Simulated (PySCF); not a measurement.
# C₃H₈AlNO: a tour of settings

Aim: see how C₃H₈AlNO (`OCCC#[N+][AlH3-]`) answers to the choice of functional, basis, grid and SCF options.

Computed with PySCF 2.14.0, with density-fitted response routines of our own, on a single molecule, in the gas phase or a continuum. Atoms count from 0, in the outputs and in this text.

## 1. The starting structure

14 atoms, charge 0, multiplicity 1; geometry from: GFN2-xTB.

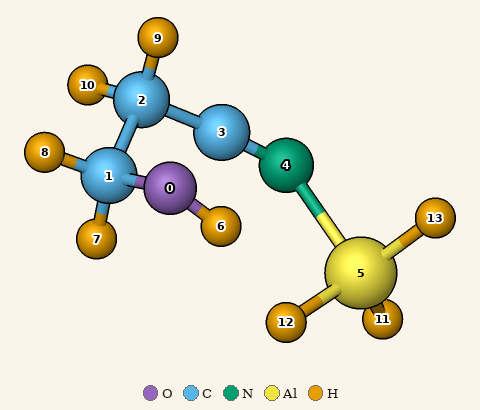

As it starts; oxygen purple, carbon blue, nitrogen teal, aluminium yellow, hydrogen amber, atoms numbered; sticks join atoms by distance.

## 2. Nuclear shieldings: X3LYP/ANO-RCC-VDZP

Job settings and geometry (Å):

```
{"job": {"kind": "nmr", "xc": "X3LYP", "basis": "ANO-RCC-VDZP", "pop": true}, "charge": 0, "multiplicity": 1}
O     -1.313521    -1.420201    -0.154535
C     -1.676613    -0.112433    -0.441461
C     -1.258790     0.880964     0.690366
C      0.159702     0.932576     0.717766
N      1.306895     0.884673     0.658260
Al     2.538045    -0.388529    -0.251907
H     -0.375857    -1.564372    -0.356910
H     -1.252373     0.236600    -1.391269
H     -2.768242    -0.098079    -0.508902
H     -1.627591     0.506202     1.648547
H     -1.676836     1.870597     0.497435
H      3.627336     0.571270    -0.814443
H      1.504589    -1.000564    -1.305808
H      2.812579    -1.299178     0.990697
```

Level: GIAO X3LYP/ANO-RCC-VDZP NMR shielding, non-relativistic, gas phase.

Launch:

```console
OMP_NUM_THREADS=1 python probes_run.py task.json out
```

One launch serves the whole session: the jobs run in the order shown.

The log of the run:

```text
coarse grid: 11992 points
cycle   1  E = -491.2597334128  dE =  5.857e-01  |g| = 7.258e-01  |ddm| = 4.915e+00
cycle   2  E = -490.9634146170  dE =  2.963e-01  |g| = 1.414e+00  |ddm| = 1.831e+00
cycle   3  E = -491.3661039787  dE = -4.027e-01  |g| = 2.133e-01  |ddm| = 1.264e+00
cycle   4  E = -491.3739438096  dE = -7.840e-03  |g| = 1.012e-01  |ddm| = 2.411e-01
cycle   5  E = -491.3760610170  dE = -2.117e-03  |g| = 1.566e-02  |ddm| = 8.655e-02
cycle   6  E = -491.3761112673  dE = -5.025e-05  |g| = 4.854e-03  |ddm| = 1.554e-02
cycle   7  E = -491.3761170229  dE = -5.756e-06  |g| = 4.654e-04  |ddm| = 4.299e-03
final grid: 110696 points
cycle   8  E = -491.3761039881  dE = -3.096e-05  |g| = 4.411e-03  |ddm| = 3.327e-02
cycle   9  E = -491.3761020754  dE =  1.913e-06  |g| = 5.357e-03  |ddm| = 7.636e-03
cycle  10  E = -491.3761085785  dE = -6.503e-06  |g| = 1.045e-03  |ddm| = 4.643e-03
cycle  11  E = -491.3761087714  dE = -1.929e-07  |g| = 3.946e-04  |ddm| = 1.051e-03
cycle  12  E = -491.3761087989  dE = -2.745e-08  |g| = 1.528e-04  |ddm| = 3.894e-04
cycle  13  E = -491.3761088038  dE = -4.907e-09  |g| = 3.525e-05  |ddm| = 1.463e-04
cycle  14  E = -491.3761088040  dE = -2.486e-10  |g| = 8.567e-06  |ddm| = 3.428e-05
converged SCF energy = -491.3761088040

GIAO shielding tensors (ppm)
atom      isotropic    diamagn.    paramagn.     s11        s22        s33       span
  0 O      287.659     389.088    -101.429    254.550    299.817    308.611     54.061
  1 C      122.667     238.886    -116.219     89.276    119.232    159.494     70.218
  2 C      164.582     248.220     -83.638    150.813    162.685    180.248     29.436
  3 C       55.353     262.376    -207.023    -64.127    -41.081    271.269    335.396
  4 N       27.871     330.566    -302.694   -126.987    -92.147    302.749    429.736
  5 Al     337.333     806.859    -469.526    314.425    332.549    365.025     50.600
  6 H       28.579      35.278      -6.699     19.165     25.516     41.056     21.891
  7 H       27.168      31.966      -4.798     23.657     26.864     30.981      7.324
  8 H       27.667      28.050      -0.383     22.541     27.830     32.631     10.090
  9 H       29.119      30.105      -0.987     25.133     27.607     34.616      9.483
 10 H       29.509      29.263       0.247     24.856     27.821     35.851     10.995
 11 H       28.114      30.578      -2.463     25.113     26.402     32.828      7.715
 12 H       27.650      33.620      -5.970     24.036     28.999     29.916      5.880
 13 H       27.777      31.208      -3.432     24.913     26.627     31.790      6.877
```

Wall time 27 s (1 thread of Arm Neoverse V1, shared host); peak memory 0.67 GiB.

Shifts follow as δ = σ(reference) − σ, with reference shieldings (ppm) from runs at the same level and on the same kind of geometry: ¹H TMS 31.86, ¹³C TMS 185.9, ¹⁵N NH3 274.4, ¹⁷O H2O 331.6. The references are single molecules in the gas phase, so shifts against H2O, NH3, PH3, H3PO4 or CFCl3 are not on the usual liquid scales and can be off by tens of ppm. Atoms listed in one row are averaged.

```tsv
atoms	environment	σ (ppm)	δ (ppm)
C3	nitrilium-type carbon	55.4	130.6
C1	sp3 CH2 bonded to O	122.7	63.2
C2	sp3 CH2 α to a nitrile	164.6	21.3
H7, H8	hydrogen on an sp3 CH2 bonded to O	27.42	4.44
H11, H12, H13	hydrogen on an aluminium bonded to N	27.85	4.01
H6	hydrogen on an alcohol oxygen	28.58	3.28
H9, H10	hydrogen on an sp3 CH2 α to a nitrile	29.31	2.54
O0	alcohol oxygen	287.7	43.9
N4	donor nitrogen of a Lewis adduct	27.9	246.6
Al5	aluminium bonded to N, 3 H	337.3	–
```

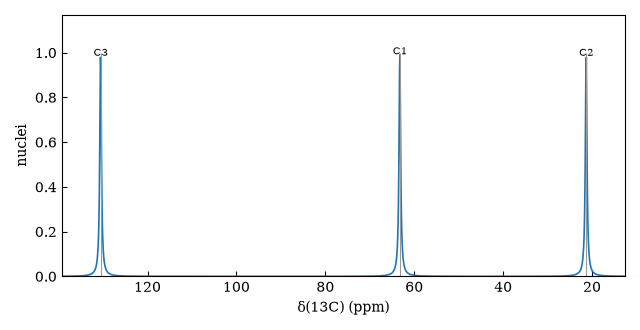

¹³C lines at the computed shifts, without couplings. Lines are broadened to a width of 0.44 ppm (Lorentzian).

Charges from the same density, by scheme (e):

```tsv
atoms	Mulliken	IAO	Hirshfeld	ESP fit
O0	-0.30	-0.55	-0.22	-0.57
C1	0.46	-0.01	0.02	0.24
C2	0.18	-0.32	-0.04	-0.32
C3	0.16	0.28	0.20	0.38
N4	-0.05	-0.20	-0.09	-0.29
Al5	0.11	0.43	0.28	0.61
```

ESP fit charges:

O0 -0.57; C1 0.24; C2 -0.32; C3 0.38; N4 -0.29; Al5 0.61; H6 0.36; H7 0.03; H8 0.08; H9 0.18; H10 0.15; H11 -0.27; H12 -0.29; H13 -0.28

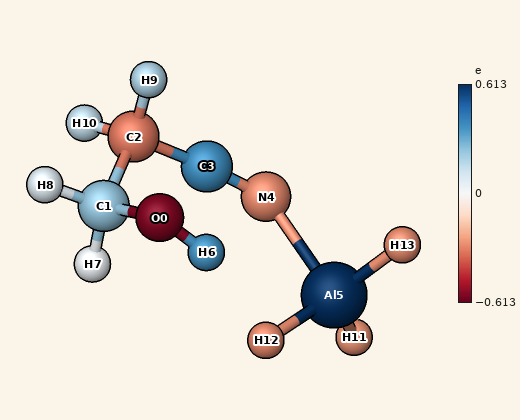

ESP fit charges, as colours on the atoms.

Mayer bond orders: O0–C1 1.05, C1–C2 0.96, C2–C3 1.08, C3–N4 2.63, N4–Al5 0.51.

## 3. NMR shieldings: PBE0/def2-SVPD

Job settings and geometry (Å):

```
{"job": {"kind": "nmr", "xc": "PBE0", "basis": "def2-SVPD", "pop": true, "scf": {"max_cycle": 82}}, "charge": 0, "multiplicity": 1}
O     -1.050817    -1.136161    -0.123628
C     -1.341290    -0.089946    -0.353169
C     -1.007032     0.704771     0.552293
C      0.127762     0.746061     0.574213
N      1.045516     0.707738     0.526608
Al     2.030436    -0.310823    -0.201526
H     -0.300686    -1.251498    -0.285528
H     -1.001898     0.189280    -1.113015
H     -2.214594    -0.078463    -0.407122
H     -1.302073     0.404962     1.318838
H     -1.341469     1.496478     0.397948
H      2.901869     0.457016    -0.651554
H      1.203671    -0.800451    -1.044646
H      2.250063    -1.039342     0.792558
```

Level: GIAO PBE0/def2-SVPD NMR shielding, non-relativistic, gas phase.

The log of the run:

```text
final grid: 110696 points
cycle   1  E = -489.6754344943  dE =  4.721e+00  |g| = 8.502e-01  |ddm| = 3.822e+01
cycle   2  E = -489.6636205325  dE =  1.181e-02  |g| = 9.187e-01  |ddm| = 1.685e+01
cycle   3  E = -489.8196688423  dE = -1.560e-01  |g| = 1.226e-01  |ddm| = 3.209e+00
cycle   4  E = -489.8223429553  dE = -2.674e-03  |g| = 3.268e-02  |ddm| = 1.814e+00
cycle   5  E = -489.8225371429  dE = -1.942e-04  |g| = 1.231e-02  |ddm| = 4.016e-01
cycle   6  E = -489.8225656860  dE = -2.854e-05  |g| = 3.212e-03  |ddm| = 5.418e-02
cycle   7  E = -489.8225676447  dE = -1.959e-06  |g| = 4.320e-04  |ddm| = 1.568e-02
cycle   8  E = -489.8225676795  dE = -3.480e-08  |g| = 8.530e-05  |ddm| = 3.700e-03
cycle   9  E = -489.8225676810  dE = -1.509e-09  |g| = 1.764e-05  |ddm| = 1.086e-03
cycle  10  E = -489.8225676811  dE = -6.276e-11  |g| = 2.713e-06  |ddm| = 1.313e-04
converged SCF energy = -489.8225676811

GIAO shielding tensors (ppm)
atom      isotropic    diamagn.    paramagn.     s11        s22        s33       span
  0 O      364.906     372.850      -7.944    302.927    392.499    399.293     96.366
  1 C      190.959     176.773      14.186    161.410    183.797    227.670     66.261
  2 C      229.160     248.641     -19.481    211.871    225.972    249.637     37.766
  3 C       97.326     305.505    -208.178     -5.441     16.767    280.653    286.094
  4 N      127.276     266.646    -139.370     11.607     45.236    324.986    313.379
  5 Al     467.125     836.252    -369.127    450.585    463.552    487.238     36.653
  6 H       38.637      33.434       5.203     24.986     33.061     57.864     32.878
  7 H       34.942      34.262       0.679     28.786     34.344     41.695     12.908
  8 H       34.729      37.629      -2.900     25.690     35.613     42.883     17.193
  9 H       38.805      28.409      10.396     33.293     35.611     47.512     14.219
 10 H       39.151      32.739       6.412     32.032     35.947     49.475     17.443
 11 H       31.652      39.238      -7.586     26.888     28.514     39.554     12.665
 12 H       31.068      38.717      -7.649     25.054     32.639     35.510     10.456
 13 H       31.062      38.629      -7.566     26.664     28.847     37.676     11.011
```

Run time: 23 s. Hardware: 1 thread of Arm Neoverse V1, shared host; peak memory 0.77 GiB.

A normal end doesn't make this result sound: all coordinates were scaled by 0.8. Its HOMO lies at -7.48 eV, against -7.39 eV in step 2 (X3LYP/ANO-RCC-VDZP), a different level, so the two don't compare directly.

[end of part 1 of 2]
